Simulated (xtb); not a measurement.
## Molecular dynamics of CH5ClSi2 (charge +1) (part 2 of 2)

The same run, continued: CH5ClSi2, charge +1, multiplicity 2; GFN1-xTB, ALPB solvent ethanol (xtb 6.7.1). The dynamics carries a metadynamics bias. The geometry comes from this level: RDKit embedding + UFF.

Geometry of the input (Å):
```
Cl -0.3713  2.1471  0.8393
C  -0.1653  0.8523  -0.3622
Si 1.2161  -0.2941  0.0679
Si -1.0284  -0.7048  0.1257
H  -0.2430  1.1256  -1.4346
H  1.8948  -0.8770  -1.0989
H  1.8105  -0.0619  1.3929
H  -1.5140  -1.5010  -1.0109
H  -1.5995  -0.6861  1.4809
```

**Trajectory as extended XYZ (Å, eV, eV/Å), 25 frames, from step=0 to step=24**
```
9
Properties=species:S:1:pos:R:3 step=0 time_fs=0.0 energy=-333.89796
Cl   -0.3713    2.1471    0.8393
C    -0.1653    0.8523   -0.3622
Si    1.2161   -0.2941    0.0679
Si   -1.0284   -0.7048    0.1257
H    -0.2430    1.1256   -1.4346
H     1.8948   -0.8770   -1.0989
H     1.8105   -0.0619    1.3929
H    -1.5140   -1.5010   -1.0109
H    -1.5995   -0.6861    1.4809
9
Properties=species:S:1:pos:R:3 step=1 time_fs=4.0 energy=-333.88828
Cl   -0.3618    2.1573    0.8499
C    -0.1535    0.8575   -0.4015
Si    1.2144   -0.2923    0.0653
Si   -1.0261   -0.7037    0.1134
H    -0.3028    1.0869   -1.4765
H     1.9396   -0.7994   -1.1089
H     1.7974   -0.1056    1.4025
H    -1.5727   -1.4332   -1.0403
H    -1.6730   -0.6326    1.4322
9
Properties=species:S:1:pos:R:3 step=2 time_fs=8.0 energy=-333.91212
Cl   -0.3580    2.1606    0.8571
C    -0.1499    0.8711   -0.4436
Si    1.2271   -0.2952    0.0706
Si   -1.0255   -0.7230    0.1235
H    -0.3746    1.0561   -1.5140
H     1.9965   -0.7299   -1.1045
H     1.8051   -0.1366    1.4136
H    -1.6341   -1.3950   -1.0340
H    -1.7418   -0.5935    1.4014
9
Properties=species:S:1:pos:R:3 step=3 time_fs=12.0 energy=-333.89839
Cl   -0.3540    2.1609    0.8611
C    -0.1478    0.8960   -0.4860
Si    1.2462   -0.2982    0.0756
Si   -1.0321   -0.7450    0.1352
H    -0.4449    1.0553   -1.5428
H     2.0620   -0.6662   -1.0909
H     1.8214   -0.1645    1.4225
H    -1.7016   -1.3638   -1.0183
H    -1.8152   -0.5611    1.3664
9
Properties=species:S:1:pos:R:3 step=4 time_fs=16.0 energy=-333.84697
Cl   -0.3499    2.1573    0.8607
C    -0.1433    0.9210   -0.5212
Si    1.2670   -0.2987    0.0789
Si   -1.0432   -0.7660    0.1471
H    -0.5112    1.0839   -1.5550
H     2.1340   -0.6102   -1.0670
H     1.8430   -0.1887    1.4276
H    -1.7727   -1.3407   -0.9928
H    -1.8895   -0.5360    1.3276
9
Properties=species:S:1:pos:R:3 step=5 time_fs=20.0 energy=-333.80412
Cl   -0.3457    2.1490    0.8553
C    -0.1333    0.9396   -0.5446
Si    1.2855   -0.2948    0.0794
Si   -1.0565   -0.7838    0.1580
H    -0.5710    1.1380   -1.5445
H     2.2095   -0.5626   -1.0325
H     1.8673   -0.2085    1.4273
H    -1.8446   -1.3263   -0.9583
H    -1.9617   -0.5181    1.2863
9
Properties=species:S:1:pos:R:3 step=6 time_fs=24.0 energy=-333.78602
Cl   -0.3414    2.1360    0.8449
C    -0.1171    0.9501   -0.5547
Si    1.2994   -0.2859    0.0767
Si   -1.0704   -0.7970    0.1676
H    -0.6206    1.2103   -1.5083
H     2.2849   -0.5232   -0.9883
H     1.8912   -0.2233    1.4216
H    -1.9140   -1.3207   -0.9169
H    -2.0287   -0.5061    1.2447
9
Properties=species:S:1:pos:R:3 step=7 time_fs=28.0 energy=-333.76272
Cl   -0.3368    2.1183    0.8304
C    -0.0966    0.9539   -0.5524
Si    1.3075   -0.2722    0.0709
Si   -1.0839   -0.8054    0.1755
H    -0.6554    1.2908   -1.4495
H     2.3559   -0.4915   -0.9364
H     1.9119   -0.2326    1.4110
H    -1.9768   -1.3233   -0.8716
H    -2.0872   -0.4981    1.2059
9
Properties=species:S:1:pos:R:3 step=8 time_fs=32.0 energy=-333.68921
Cl   -0.3316    2.0969    0.8137
C    -0.0753    0.9534   -0.5405
Si    1.3100   -0.2547    0.0625
Si   -1.0965   -0.8093    0.1817
H    -0.6717    1.3681   -1.3789
H     2.4183   -0.4668   -0.8800
H     1.9259   -0.2357    1.3979
H    -2.0289   -1.3340   -0.8268
H    -2.1342   -0.4910    1.1740
9
Properties=species:S:1:pos:R:3 step=9 time_fs=36.0 energy=-333.55148
Cl   -0.3257    2.0733    0.7981
C    -0.0568    0.9506   -0.5240
Si    1.3081   -0.2348    0.0526
Si   -1.1081   -0.8090    0.1863
H    -0.6689    1.4318   -1.3140
H     2.4689   -0.4486   -0.8243
H     1.9299   -0.2321    1.3853
H    -2.0666   -1.3529   -0.7870
H    -2.1671   -0.4816    1.1529
9
Properties=species:S:1:pos:R:3 step=10 time_fs=40.0 energy=-333.40323
Cl   -0.3191    2.0498    0.7874
C    -0.0444    0.9456   -0.5101
Si    1.3038   -0.2143    0.0422
Si   -1.1188   -0.8052    0.1894
H    -0.6495    1.4745   -1.2748
H     2.5058   -0.4363   -0.7750
H     1.9211   -0.2216    1.3771
H    -2.0872   -1.3802   -0.7559
H    -2.1840   -0.4669    1.1454
9
Properties=species:S:1:pos:R:3 step=11 time_fs=44.0 energy=-333.35203
Cl   -0.3121    2.0286    0.7855
C    -0.0411    0.9383   -0.5074
Si    1.2993   -0.1953    0.0328
Si   -1.1287   -0.7984    0.1912
H    -0.6173    1.4925   -1.2765
H     2.5293   -0.4298   -0.7379
H     1.8973   -0.2038    1.3764
H    -2.0896   -1.4155   -0.7349
H    -2.1842   -0.4447    1.1523
9
Properties=species:S:1:pos:R:3 step=12 time_fs=48.0 energy=-333.46158
Cl   -0.3049    2.0107    0.7941
C    -0.0497    0.9288   -0.5218
Si    1.2962   -0.1794    0.0257
Si   -1.1375   -0.7888    0.1916
H    -0.5754    1.4866   -1.3237
H     2.5408   -0.4289   -0.7164
H     1.8579   -0.1788    1.3848
H    -2.0743   -1.4579   -0.7230
H    -2.1681   -0.4147    1.1718
9
Properties=species:S:1:pos:R:3 step=13 time_fs=52.0 energy=-333.66615
Cl   -0.2977    1.9955    0.8119
C    -0.0711    0.9180   -0.5539
Si    1.2954   -0.1670    0.0217
Si   -1.1451   -0.7760    0.1907
H    -0.5257    1.4610   -1.4078
H     2.5421   -0.4332   -0.7109
H     1.8044   -0.1473    1.4013
H    -2.0429   -1.5055   -0.7168
H    -2.1375   -0.3781    1.2004
9
Properties=species:S:1:pos:R:3 step=14 time_fs=56.0 energy=-333.83325
Cl   -0.2904    1.9808    0.8352
C    -0.1042    0.9060   -0.5986
Si    1.2959   -0.1570    0.0211
Si   -1.1509   -0.7593    0.1880
H    -0.4697    1.4222   -1.5100
H     2.5345   -0.4418   -0.7181
H     1.7399   -0.1107    1.4224
H    -1.9980   -1.5562   -0.7115
H    -2.0950   -0.3377    1.2339
9
Properties=species:S:1:pos:R:3 step=15 time_fs=60.0 energy=-333.89019
Cl   -0.2827    1.9643    0.8598
C    -0.1454    0.8906   -0.6486
Si    1.2959   -0.1474    0.0234
Si   -1.1545   -0.7377    0.1832
H    -0.4093    1.3776   -1.6098
H     2.5192   -0.4533   -0.7327
H     1.6696   -0.0708    1.4437
H    -1.9424   -1.6076   -0.7025
H    -2.0440   -0.2971    1.2684
9
Properties=species:S:1:pos:R:3 step=16 time_fs=64.0 energy=-333.85791
Cl   -0.2745    1.9443    0.8818
C    -0.1908    0.8690   -0.6964
Si    1.2929   -0.1366    0.0279
Si   -1.1553   -0.7103    0.1756
H    -0.3478    1.3346   -1.6909
H     2.4971   -0.4659   -0.7488
H     1.6001   -0.0297    1.4622
H    -1.8789   -1.6569   -0.6858
H    -1.9881   -0.2596    1.3009
9
Properties=species:S:1:pos:R:3 step=17 time_fs=68.0 energy=-333.79284
Cl   -0.2655    1.9199    0.8983
C    -0.2369    0.8402   -0.7364
Si    1.2852   -0.1238    0.0341
Si   -1.1527   -0.6773    0.1651
H    -0.2894    1.3002   -1.7445
H     2.4700   -0.4774   -0.7615
H     1.5391    0.0105    1.4765
H    -1.8107   -1.7017   -0.6591
H    -1.9313   -0.2281    1.3291
9
Properties=species:S:1:pos:R:3 step=18 time_fs=72.0 energy=-333.72587
Cl   -0.2557    1.8907    0.9076
C    -0.2804    0.8070   -0.7661
Si    1.2716   -0.1091    0.0421
Si   -1.1469   -0.6399    0.1524
H    -0.2387    1.2793   -1.7689
H     2.4395   -0.4853   -0.7680
H     1.4943    0.0478    1.4873
H    -1.7409   -1.7396   -0.6219
H    -1.8782   -0.2050    1.3520
9
Properties=species:S:1:pos:R:3 step=19 time_fs=76.0 energy=-333.65306
Cl   -0.2453    1.8569    0.9088
C    -0.3172    0.7758   -0.7861
Si    1.2522   -0.0933    0.0523
Si   -1.1388   -0.6011    0.1390
H    -0.2002    1.2757   -1.7694
H     2.4072   -0.4877   -0.7675
H     1.4723    0.0799    1.4961
H    -1.6731   -1.7697   -0.5756
H    -1.8331   -0.1918    1.3692
9
Properties=species:S:1:pos:R:3 step=20 time_fs=80.0 energy=-333.58654
Cl   -0.2342    1.8193    0.9015
C    -0.3430    0.7567   -0.8005
Si    1.2279   -0.0773    0.0656
Si   -1.1305   -0.5652    0.1280
H    -0.1763    1.2932   -1.7570
H     2.3746   -0.4829   -0.7605
H     1.4784    0.1045    1.5033
H    -1.6104   -1.7929   -0.5233
H    -1.8010   -0.1893    1.3818
9
Properties=species:S:1:pos:R:3 step=21 time_fs=84.0 energy=-333.60056
Cl   -0.2229    1.7791    0.8861
C    -0.3542    0.7593   -0.8151
Si    1.2010   -0.0619    0.0830
Si   -1.1250   -0.5371    0.1230
H    -0.1672    1.3357   -1.7443
H     2.3428   -0.4700   -0.7485
H     1.5151    0.1192    1.5083
H    -1.5559   -1.8120   -0.4693
H    -1.7862   -0.1972    1.3919
9
Properties=species:S:1:pos:R:3 step=22 time_fs=88.0 energy=-333.73165
Cl   -0.2114    1.7381    0.8637
C    -0.3504    0.7862   -0.8343
Si    1.1741   -0.0474    0.1052
Si   -1.1243   -0.5195    0.1257
H    -0.1719    1.4043   -1.7380
H     2.3129   -0.4489   -0.7336
H     1.5815    0.1219    1.5081
H    -1.5114   -1.8298   -0.4174
H    -1.7917   -0.2145    1.4003
9
Properties=species:S:1:pos:R:3 step=23 time_fs=92.0 energy=-333.86738
Cl   -0.1998    1.6985    0.8361
C    -0.3362    0.8301   -0.8583
Si    1.1501   -0.0340    0.1322
Si   -1.1286   -0.5110    0.1349
H    -0.1902    1.4935   -1.7353
H     2.2858   -0.4204   -0.7178
H     1.6722    0.1115    1.4994
H    -1.4776   -1.8470   -0.3702
H    -1.8179   -0.2394    1.4053
9
Properties=species:S:1:pos:R:3 step=24 time_fs=96.0 energy=-333.88101
Cl   -0.1882    1.6627    0.8062
C    -0.3180    0.8777   -0.8848
Si    1.1316   -0.0212    0.1631
Si   -1.1366   -0.5082    0.1472
H    -0.2217    1.5926   -1.7276
H     2.2619   -0.3859   -0.7036
H     1.7776    0.0887    1.4797
H    -1.4539   -1.8625   -0.3292
H    -1.8631   -0.2693    1.4034
```

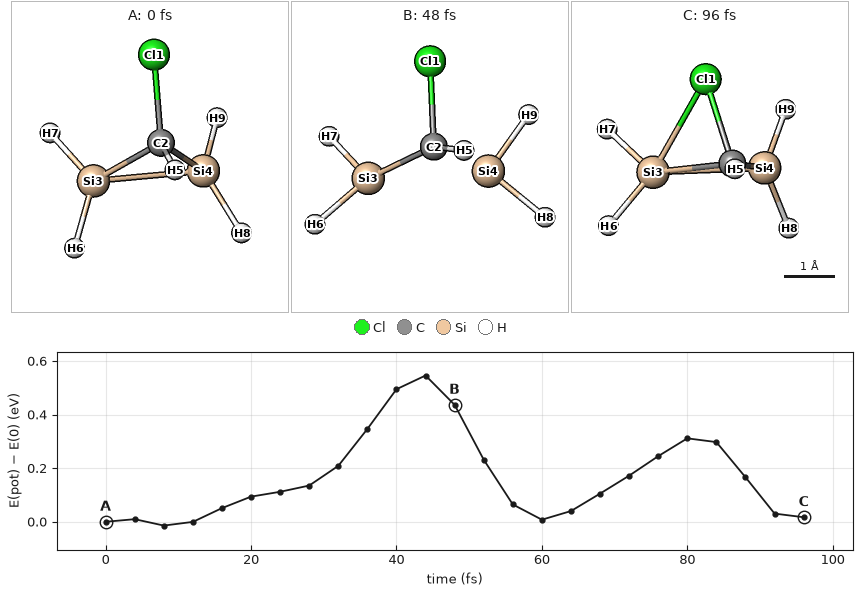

Fig. 1: Frames of the molecular dynamics (ball-and-stick, seen at a tilt) above the curves, on which the letters mark them. The trajectory kept here has 25 frames over 96 fs. The potential energy ends 0.017 eV above its first value. After an unweighted best fit of the last frame on the first, the root-mean-square displacement is 0.47 Å, and Cl1 has moved furthest (0.76 Å).

**Key numbers**

```csv
quantity,value
outcome,finished
trajectory,"25 frames kept, 96 fs"
electrons treated,23
potential energy (a single point apart from the frames shown),−12.271874 hartree
dispersion energy (a single point apart from the frames shown),−0.003653 hartree
solvation energy (a single point apart from the frames shown),−0.070949 hartree
basis functions (a single point apart from the frames shown),44
hardware,"1 thread of Arm Neoverse V1, 24 GiB of memory available, shared host"
wall time,0.52 s
peak memory,0.079 GiB
```

**Notes**

So short a trajectory is not equilibrated.
